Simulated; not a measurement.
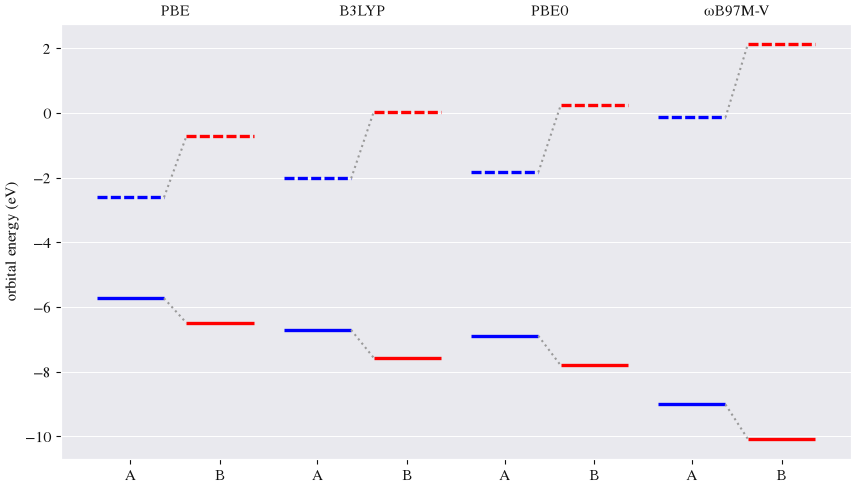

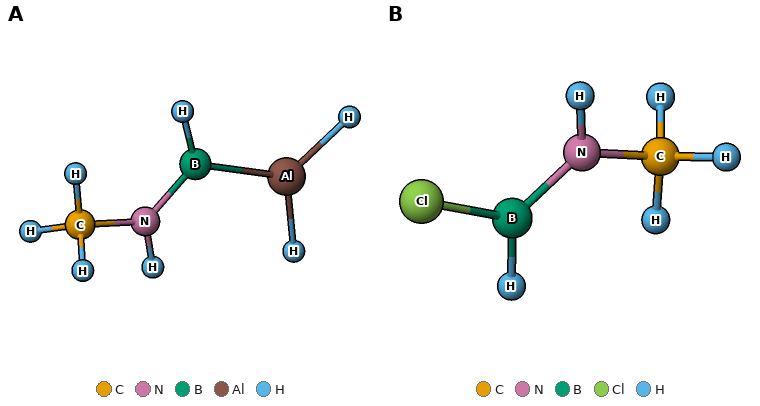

One change: A, CH₇AlBN (SMILES CN[BH][AlH2]), becomes B, CH₅BClN (SMILES CNBCl). AlH₂ on B is replaced by Cl. HOMO (solid) and LUMO (dashed) computed in def2-TZVPP at PBE0-D4/def2-TZVP geometries, both minima by their frequencies, gas phase. Empty levels above zero depend strongly on the basis.

Q: What does the change do to HOMO and LUMO?

A: PBE: the HOMO falls by 0.76 eV, the LUMO rises by 1.90 eV, and the separation goes from 3.12 to 5.78 eV. B3LYP: the HOMO falls by 0.86 eV, the LUMO rises by 2.05 eV, and the separation goes from 4.69 to 7.59 eV. PBE0: the HOMO falls by 0.92 eV, the LUMO rises by 2.08 eV, and the separation goes from 5.06 to 8.05 eV. ωB97M-V: the HOMO falls by 1.07 eV, the LUMO rises by 2.27 eV, and the separation goes from 8.87 to 12.21 eV.

Q: Do the functionals agree on the effect?

A: They agree on the direction for both levels; the HOMO shift lies between −1.07 and −0.76 eV and the LUMO shift between 1.90 and 2.27 eV, while the separations themselves differ by up to 6.4 eV between functionals.

Note: one conformer of each flexible molecule.
